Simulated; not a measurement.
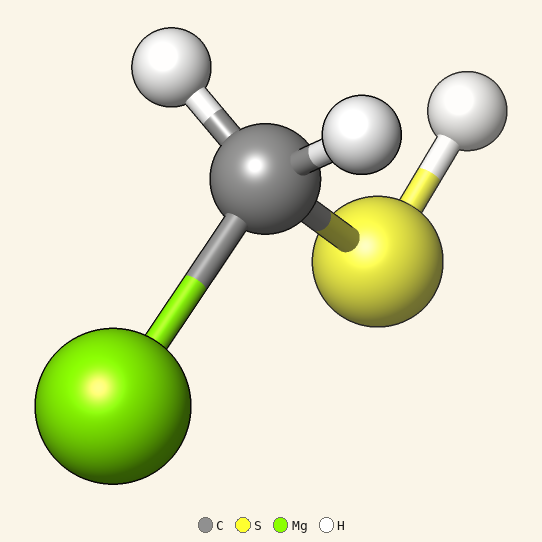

The species is neutral and a spin doublet. Computed geometry: PBE-D4/def2-SVP optimisation. No frequency run is at hand to confirm it as a minimum. Properties computed with UKS PBE-D4/def2-SVP.

Computed properties:

The species is CH3MgS.
- dipole moment: 1.63 D
- ⟨S²⟩ of the determinant: 0.752

Cost: the run behind this (6 atoms in its input) took 23 s of wall time on 2 threads of Arm Neoverse V1. The host was shared with other jobs. The program was a development build.
